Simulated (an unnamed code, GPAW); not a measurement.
# Cutoff, mesh and smearing for Te/Nb(110), part 2 of 3

Aim: the settings at which the work function of Te/Nb(110) stops moving.

GPAW 26.7.0 and the unnamed code; unnamed-code plane waves; slab in vacuum with a dipole correction, relaxation (the session's first sound run).

So far: The structure; Relaxing the atoms.

## 2. Relaxing the atoms (continued)

The valence density, planar mean oscillates, so the rows of the table below give means over windows of 2.31 Å about each position, cut where the curve ends. Its maxima inside the range that stand out by 2 % of the span (Å: e/Å³): 9.0: 1.29, 11.3: 1.28, 13.7: 1.28, 16.0: 1.30, 18.4: 1.93. Its minima: 10.1: 0.263, 12.6: 0.261, 14.9: 0.260, 17.2: 0.252.

Table of valence density, planar mean by z; means over each step:

```
z (Å)  valence density, planar mean (e/Å³)
 3.46                               1.6e-5
 5.77                              0.00319
 8.08                                0.491
10.39                                0.719
12.70                                0.717
15.01                                0.714
17.32                                0.787
19.63                                0.391
21.94                               7.0e-4
24.25                                    0
```

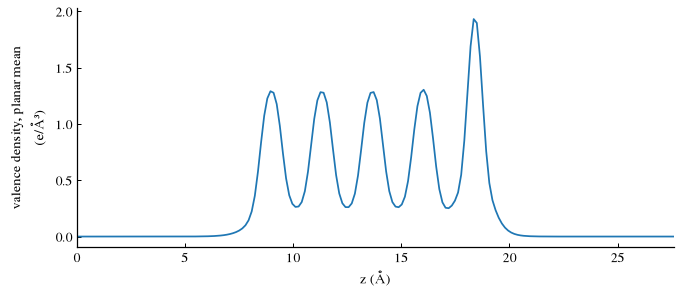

Valence density, planar mean, plotted against z.

The relaxation lowered the energy of the cell by 0.180 eV.

## 3. The slab's potential

With the geometry fixed, the planar mean of the potential gives the vacuum level on each side.

This step: GPAW, PAW setups; slab in vacuum (GPAW 26.7.0).

File run.py:

```python
import json
import numpy as np
from ase import Atoms
from gpaw import GPAW, PW

slab = Atoms(
    ['Nb', 'Nb', 'Nb', 'Nb', 'Te'],
    positions=[
        [0.00000, 0.00000, 9.00000],
        [2.33345, 0.00000, 11.33345],
        [0.00875, -0.00000, 13.66998],
        [2.36015, -0.00000, 16.01808],
        [4.04027, 0.00000, 18.40866]],
    cell=[[2.33345, -1.65, 0.0], [2.33345, 1.65, 0.0], [0.0, 0.0, 27.7458]],
    pbc=[True, True, False])

slab.calc = GPAW(mode=PW(400), xc='PBE', kpts={'size': (12, 12, 1), 'gamma': True},
                 occupations={'name': 'fermi-dirac', 'width': 0.1}, nbands='140%',
                 convergence={'density': 1e-05}, maxiter=200,
                 poissonsolver={'dipolelayer': 'xy'},
                 symmetry={'tolerance': 1e-3}, txt='slab.txt')
result = {}
energy = slab.get_potential_energy()
fermi = slab.calc.get_fermi_level()
v = slab.calc.get_electrostatic_potential().mean((0, 1)) - fermi
n = slab.calc.get_pseudo_density().mean((0, 1))
L = slab.cell[2, 2]
z = np.arange(len(v)) * L / len(v)
low, high = slab.positions[:, 2].min(), slab.positions[:, 2].max()
below, above = np.interp([low - 6.8, high + 6.8], z, v)
slopes = [np.interp(x, z, np.gradient(v, z)) for x in (low - 6.8, high + 6.8)]
eps = np.array([[slab.calc.get_eigenvalues(k, s) for k in range(len(slab.calc.get_ibz_k_points()))]
                for s in range(slab.calc.get_number_of_spins())]) - fermi
top, bottom = eps[eps < 0].max(), eps[eps > 0].min()
dipole = slab.get_dipole_moment()[2]
print(f'energy {energy:.4f} eV, Fermi level {fermi:.4f} eV, dipole {dipole:.5f} e A')
print(f'potential 6.8 A off the faces, from the Fermi level: lower {below:.4f} eV, upper {above:.4f} eV')
print(f'slope of the potential there: lower {slopes[0]:.5f}, upper {slopes[1]:.5f} eV/A')
print(f'nearest levels on the mesh: {top:.4f} and {bottom:.4f} eV')
print('magnetic moment', round(slab.get_magnetic_moment(), 3))
result.update(energy=energy, fermi=fermi, dipole=dipole, below=below, above=above, slopes=slopes, edges=[top, bottom],
              z=z.tolist(), v=v.tolist(), n=n.tolist(), positions=slab.positions.tolist(),
              forces=slab.get_forces(apply_constraint=False).tolist(), moments=slab.get_magnetic_moments().tolist())
json.dump(result, open('result.json', 'w'))
```

Run with:

```
OMP_NUM_THREADS=1 OPENBLAS_NUM_THREADS=1 python run.py
```

Numbers of over 12 decimals in the logs are rounded to 6 here.

The log of the run:

```text
energy -43.0841 eV, Fermi level 3.0090 eV, dipole 0.05646 e A
potential 6.8 A off the faces, from the Fermi level: lower 4.5574 eV, upper 3.2229 eV
slope of the potential there: lower -0.00002, upper 0.00000 eV/A
nearest levels on the mesh: -0.0035 and 0.0122 eV
magnetic moment 0.0
```

This step gave:

* dipole along the normal: 0.05646 e·Å
* levels nearest the Fermi level on the mesh: -0.003528, 0.01222 eV from the Fermi level
* upper work function: 3.223 eV
* lower work function: 4.557 eV

The electrostatic potential energy of an electron (without an applied field's), less the Fermi level, planar mean oscillates, so the rows of the table below give means over windows of 2.38 Å about each position, cut where the curve ends. Its maxima inside the range that stand out by 2 % of the span (Å: eV): 10.2: -1.11, 12.5: -1.12, 14.8: -0.934, 17.2: -2.42. Its minima: 9.0: -25.2, 11.4: -24.9, 13.7: -25.0, 16.0: -25.4, 18.4: -32.1.

Electrostatic potential energy of an electron (without an applied field's), less the Fermi level, planar mean against z; means over each step:

```
z (Å)  electrostatic potential energy of an electron (without an applied field's), less the Fermi level, planar mean (eV)
 1.19                                                                                                                4.50
 3.57                                                                                                                4.56
 5.95                                                                                                                4.38
 8.33                                                                                                               -9.32
10.71                                                                                                               -11.4
13.09                                                                                                               -11.3
15.47                                                                                                               -11.5
17.85                                                                                                               -14.6
20.23                                                                                                                1.01
22.61                                                                                                                3.22
24.99                                                                                                                3.22
27.37                                                                                                                3.27
```

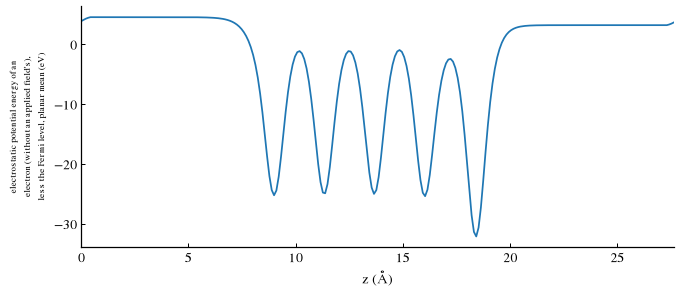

Electrostatic potential energy of an electron (without an applied field's), less the Fermi level, planar mean, plotted against z.

The pseudo valence density, planar mean oscillates, so the rows of the table below give means over windows of 2 Å about each position, cut where the curve ends. Its maxima inside the range that stand out by 2 % of the span (Å: e/Å³): 9.1: 1.50, 11.3: 1.54, 13.7: 1.56, 16.0: 1.58, 17.8: 0.421, 18.9: 0.416. Its minima: 10.2: 0.261, 12.6: 0.261, 14.7: 0.265, 17.1: 0.250, 18.4: 0.135.

The pseudo valence density, planar mean by z; means over each step:

| z (Å) | pseudo valence density, planar mean (e/Å³) |
| --- | --- |
| 4 | 4.6e-5 |
| 6 | 0.00441 |
| 8 | 0.417 |
| 10 | 0.628 |
| 12 | 0.720 |
| 14 | 0.785 |
| 16 | 0.796 |
| 18 | 0.309 |
| 20 | 0.106 |
| 22 | 4.5e-4 |
| 24 | 1.8e-6 |

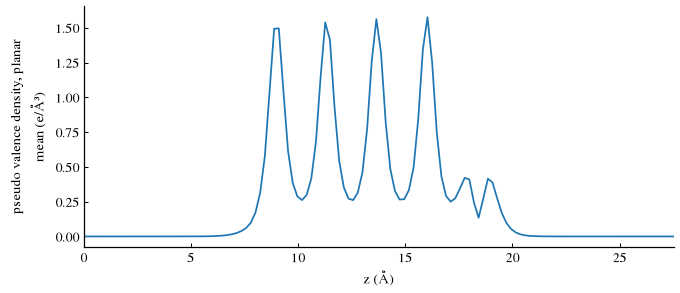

Pseudo valence density, planar mean against z.

Force by atom:

```
atom  x (eV/Å)  y (eV/Å)  z (eV/Å)   size
 Nb1     0.016     0.000     0.313  0.314
 Nb2    -0.015     0.000    -0.277  0.278
 Nb3    -0.004     0.000     0.004  0.005
 Nb4     0.009     0.000     0.023  0.025
 Te5    -0.007     0.000    -0.063  0.063
```

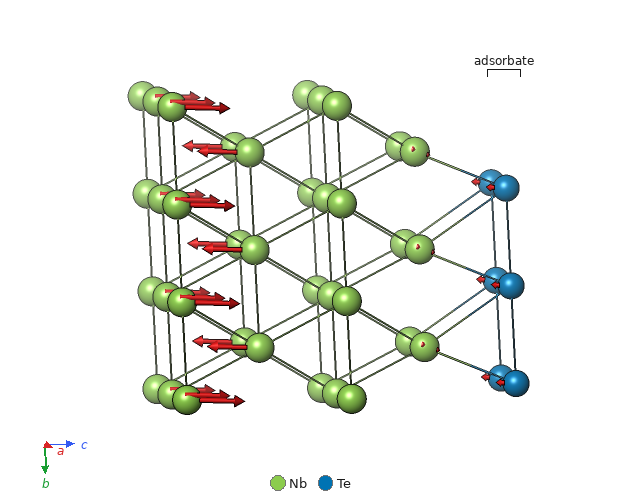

Force as arrows, the longest 0.314 eV/Å. 2×3×1 cells are drawn. Some periodic images of atoms are drawn too.

The potential is flat to 2.5e-5 eV/Å where it is read, so the vacuum is wide enough. The geometry is the other program's minimum; here the largest force on a free atom is 0.063 eV/Å.

## 4. Cutoff 200

The cutoff limits how sharply the smooth valence waves can vary, which tells mostly near the atoms.

run.py, as its differences from that of step 3:

```diff
@@ -16,3 +16,3 @@
 
-slab.calc = GPAW(mode=PW(400), xc='PBE', kpts={'size': (12, 12, 1), 'gamma': True},
+slab.calc = GPAW(mode=PW(200), xc='PBE', kpts={'size': (12, 12, 1), 'gamma': True},
                  occupations={'name': 'fermi-dirac', 'width': 0.1}, nbands='140%',
```

The log of the run:

```text
energy -41.1605 eV, Fermi level 3.0200 eV, dipole 0.05622 e A
potential 6.8 A off the faces, from the Fermi level: lower 4.5635 eV, upper 3.2213 eV
slope of the potential there: lower -0.00145, upper 0.00021 eV/A
nearest levels on the mesh: -0.0053 and 0.0061 eV
magnetic moment 0.0
```

The run finished. A setting was moved off its sound value on purpose, so it serves as a test and not as the result.

The fault put into the input: a cutoff under that of the base run: the energy of the cell lies 1.9 eV from the base value (ecut = 200).

Side by side:

| quantity | this run | sound run | difference |
| --- | --- | --- | --- |
| dipole along the normal (e·Å) | 0.056221 | 0.056463 | -2.4e-4 |
| upper work function (eV) | 3.2213 | 3.2229 | -0.00153 |
| lower work function (eV) | 4.5635 | 4.5574 | 0.00611 |

## 5. Cutoff 300

The cutoff limits how sharply the smooth valence waves can vary, which tells mostly near the atoms.

run.py, as its differences from that of step 4:

```diff
@@ -16,3 +16,3 @@
 
-slab.calc = GPAW(mode=PW(200), xc='PBE', kpts={'size': (12, 12, 1), 'gamma': True},
+slab.calc = GPAW(mode=PW(300), xc='PBE', kpts={'size': (12, 12, 1), 'gamma': True},
                  occupations={'name': 'fermi-dirac', 'width': 0.1}, nbands='140%',
```

The log of the run:

```text
energy -42.7482 eV, Fermi level 3.0120 eV, dipole 0.05665 e A
potential 6.8 A off the faces, from the Fermi level: lower 4.5603 eV, upper 3.2220 eV
slope of the potential there: lower -0.00006, upper 0.00014 eV/A
nearest levels on the mesh: -0.0038 and 0.0172 eV
magnetic moment 0.0
```

The run finished. A setting was moved off its sound value on purpose, so it serves as a test and not as the result.

The fault put into the input: a cutoff under that of the base run: the energy of the cell lies 0.34 eV from the base value (ecut = 300).

The two runs compared:

```csv
quantity,this run,sound run,difference
dipole along the normal (e·Å),0.056645,0.056463,1.8e-4
upper work function (eV),3.2220,3.2229,-8.4e-4
lower work function (eV),4.5603,4.5574,0.00285
```

## 6. Cutoff 700: ecut = 700

The cutoff limits how sharply the smooth valence waves can vary, which tells mostly near the atoms.

run.py, as its differences from that of step 5:

```diff
@@ -16,3 +16,3 @@
 
-slab.calc = GPAW(mode=PW(300), xc='PBE', kpts={'size': (12, 12, 1), 'gamma': True},
+slab.calc = GPAW(mode=PW(700), xc='PBE', kpts={'size': (12, 12, 1), 'gamma': True},
                  occupations={'name': 'fermi-dirac', 'width': 0.1}, nbands='140%',
```

The log of the run:

```text
energy -43.1522 eV, Fermi level 3.0083 eV, dipole 0.05642 e A
potential 6.8 A off the faces, from the Fermi level: lower 4.5574 eV, upper 3.2237 eV
slope of the potential there: lower -0.00004, upper -0.00005 eV/A
nearest levels on the mesh: -0.0035 and 0.0126 eV
magnetic moment 0.0
```

Numbers from this step:

```yaml
dipole_along_the_normal: 0.05642 e·Å
levels_nearest_the_fermi_level_on_the_mesh: -0.003478, 0.01258 eV from the Fermi level
upper_work_function: 3.224 eV
```

The electrostatic potential energy of an electron (without an applied field's), less the Fermi level, planar mean oscillates, so the rows of the table below give means over windows of 2.38 Å about each position, cut where the curve ends. Its maxima inside the range that stand out by 2 % of the span (Å: eV): 10.1: -1.12, 12.5: -1.09, 14.8: -0.941, 17.2: -2.39. Its minima: 9.0: -25.1, 11.3: -24.6, 13.6: -24.9, 16.0: -25.4, 18.4: -32.1.

The electrostatic potential energy of an electron (without an applied field's), less the Fermi level, planar mean by z; means over each step:

```
z (Å)  electrostatic potential energy of an electron (without an applied field's), less the Fermi level, planar mean (eV)
 1.19                                                                                                                4.50
 3.57                                                                                                                4.56
 5.95                                                                                                                4.38
 8.33                                                                                                               -9.32
10.71                                                                                                               -11.4
13.09                                                                                                               -11.3
15.47                                                                                                               -11.5
17.85                                                                                                               -14.6
20.23                                                                                                                1.02
22.61                                                                                                                3.22
24.99                                                                                                                3.22
27.37                                                                                                                3.28
```

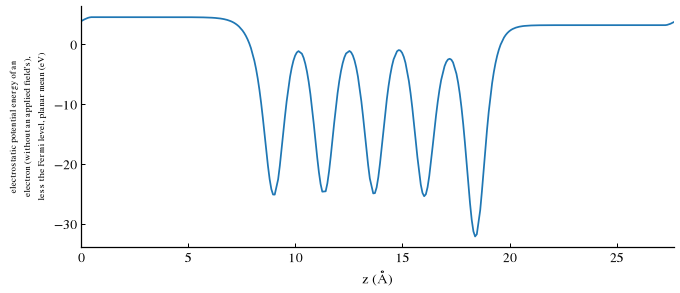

Electrostatic potential energy of an electron (without an applied field's), less the Fermi level, planar mean, plotted against z.

The pseudo valence density, planar mean oscillates, so the rows of the table below give means over windows of 2 Å about each position, cut where the curve ends. Its maxima inside the range that stand out by 2 % of the span (Å: e/Å³): 9.0: 1.56, 11.3: 1.52, 13.6: 1.56, 16.0: 1.58, 17.9: 0.431, 18.9: 0.418. Its minima: 10.1: 0.262, 12.5: 0.258, 14.9: 0.262, 17.1: 0.250, 18.4: 0.135.

Pseudo valence density, planar mean against z; means over each step:

```csv
z (Å),"pseudo valence density, planar mean (e/Å³)"
4,4.6e-5
6,0.00431
8,0.417
10,0.624
12,0.723
14,0.785
16,0.797
18,0.309
20,0.106
22,4.4e-4
24,1.7e-6
```

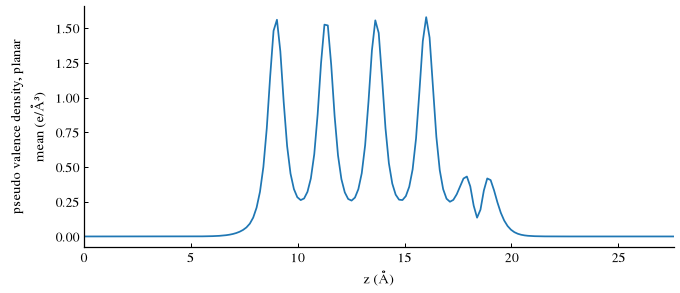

Pseudo valence density, planar mean, plotted against z.

Force by atom:

| atom | x (eV/Å) | y (eV/Å) | z (eV/Å) | size |
| --- | --- | --- | --- | --- |
| Nb1 | 0.016 | 0.000 | 0.314 | 0.315 |
| Nb2 | -0.015 | 0.000 | -0.277 | 0.277 |
| Nb3 | -0.004 | 0.000 | 0.003 | 0.005 |
| Nb4 | 0.009 | 0.000 | 0.026 | 0.027 |
| Te5 | -0.007 | 0.000 | -0.066 | 0.066 |

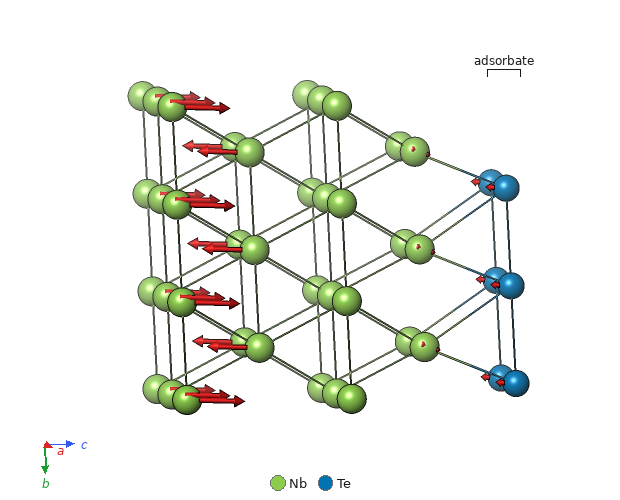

Force as arrows, the longest 0.315 eV/Å. 2×3×1 cells are drawn. Some periodic images of atoms are drawn too.

The upper face's work function is 3.224 eV, against 3.223 eV in the first plane-wave PBE run at this geometry.

## 7. K mesh 4×4

The mesh in the plane samples the bands: a metal's Fermi level needs it dense, and band edges must lie on it.

run.py, as its differences from that of step 6:

```diff
@@ -16,3 +16,3 @@
 
-slab.calc = GPAW(mode=PW(700), xc='PBE', kpts={'size': (12, 12, 1), 'gamma': True},
+slab.calc = GPAW(mode=PW(400), xc='PBE', kpts={'size': (4, 4, 1), 'gamma': True},
                  occupations={'name': 'fermi-dirac', 'width': 0.1}, nbands='140%',
```

The log of the run:

```text
energy -43.0271 eV, Fermi level 2.9278 eV, dipole 0.05423 e A
potential 6.8 A off the faces, from the Fermi level: lower 4.6457 eV, upper 3.3637 eV
slope of the potential there: lower -0.00002, upper 0.00000 eV/A
nearest levels on the mesh: -0.0080 and 0.0099 eV
magnetic moment 0.0
```

The run finished with changed settings (kpts = [4, 4]); it serves as a test.

The two runs compared:

```
                     quantity  this run  sound run  difference
dipole along the normal (e·Å)  0.054227   0.056463    -0.00224
     upper work function (eV)    3.3637     3.2229       0.141
     lower work function (eV)    4.6457     4.5574      0.0883
```

One result that differs is the upper work function, 3.36 eV against 3.22 eV.

## 8. K mesh 7×7

The mesh in the plane samples the bands: a metal's Fermi level needs it dense, and band edges must lie on it.

run.py, as its differences from that of step 7:

```diff
@@ -16,3 +16,3 @@
 
-slab.calc = GPAW(mode=PW(400), xc='PBE', kpts={'size': (4, 4, 1), 'gamma': True},
+slab.calc = GPAW(mode=PW(400), xc='PBE', kpts={'size': (7, 7, 1), 'gamma': True},
                  occupations={'name': 'fermi-dirac', 'width': 0.1}, nbands='140%',
```

The log of the run:

```text
energy -43.0768 eV, Fermi level 2.9932 eV, dipole 0.05565 e A
potential 6.8 A off the faces, from the Fermi level: lower 4.5579 eV, upper 3.2425 eV
slope of the potential there: lower -0.00002, upper 0.00000 eV/A
nearest levels on the mesh: -0.0079 and 0.0099 eV
magnetic moment 0.0
```

The run finished with changed settings (kpts = [7, 7]); it serves as a test.

The two runs compared:

```
                     quantity  this run  sound run  difference
dipole along the normal (e·Å)  0.055648   0.056463     -8.1e-4
     upper work function (eV)    3.2425     3.2229      0.0196
     lower work function (eV)    4.5579     4.5574      4.7e-4
```

## 9. K mesh 18×18: kpts = [18, 18]

The mesh in the plane samples the bands: a metal's Fermi level needs it dense, and band edges must lie on it.

run.py, as its differences from that of step 8:

```diff
@@ -16,3 +16,3 @@
 
-slab.calc = GPAW(mode=PW(400), xc='PBE', kpts={'size': (7, 7, 1), 'gamma': True},
+slab.calc = GPAW(mode=PW(400), xc='PBE', kpts={'size': (18, 18, 1), 'gamma': True},
                  occupations={'name': 'fermi-dirac', 'width': 0.1}, nbands='140%',
```

The log of the run:

```text
energy -43.0754 eV, Fermi level 3.0037 eV, dipole 0.05637 e A
potential 6.8 A off the faces, from the Fermi level: lower 4.5614 eV, upper 3.2289 eV
slope of the potential there: lower -0.00002, upper 0.00000 eV/A
nearest levels on the mesh: -0.0002 and 0.0044 eV
magnetic moment 0.0
```

This step gave:

* dipole along the normal: 0.05637 e·Å
* levels nearest the Fermi level on the mesh: -1.87e-4, 0.004380 eV from the Fermi level
* upper work function: 3.229 eV
* lower work function: 4.561 eV

The electrostatic potential energy of an electron (without an applied field's), less the Fermi level, planar mean oscillates, so the rows of the table below give means over windows of 2.38 Å about each position, cut where the curve ends. Its maxima inside the range that stand out by 2 % of the span (Å: eV): 10.2: -1.11, 12.5: -1.11, 14.8: -0.940, 17.2: -2.41. Its minima: 9.0: -25.2, 11.4: -24.9, 13.7: -25.0, 16.0: -25.4, 18.4: -32.1.

Table of electrostatic potential energy of an electron (without an applied field's), less the Fermi level, planar mean by z; means over each step:

| z (Å) | electrostatic potential energy of an electron (without an applied field's), less the Fermi level, planar mean (eV) |
| --- | --- |
| 1.19 | 4.51 |
| 3.57 | 4.56 |
| 5.95 | 4.38 |
| 8.33 | -9.30 |
| 10.71 | -11.4 |
| 13.09 | -11.3 |
| 15.47 | -11.5 |
| 17.85 | -14.6 |
| 20.23 | 1.02 |
| 22.61 | 3.23 |
| 24.99 | 3.23 |
| 27.37 | 3.27 |

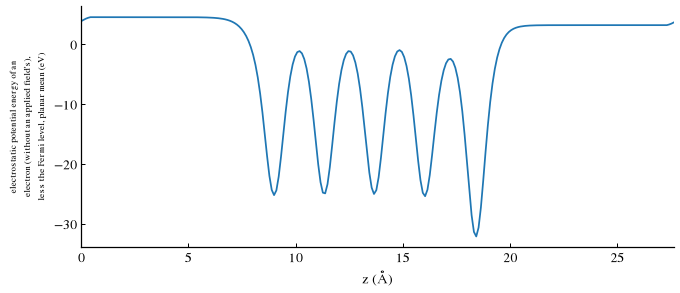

Electrostatic potential energy of an electron (without an applied field's), less the Fermi level, planar mean against z.

The upper face's work function is 3.229 eV, against 3.223 eV in the first plane-wave PBE run at this geometry.

(Part 2 of 3 ends here.)

[Logs are printed without paths, hosts, clocks, repeated set-up lines and the standing remarks that a program may print on its own settings, such as how far it seeks lower states.]

[Hosts, paths, dates, database ids (printed as entryN), source tags and the programs' standing remarks are cut or masked in the printed files.]
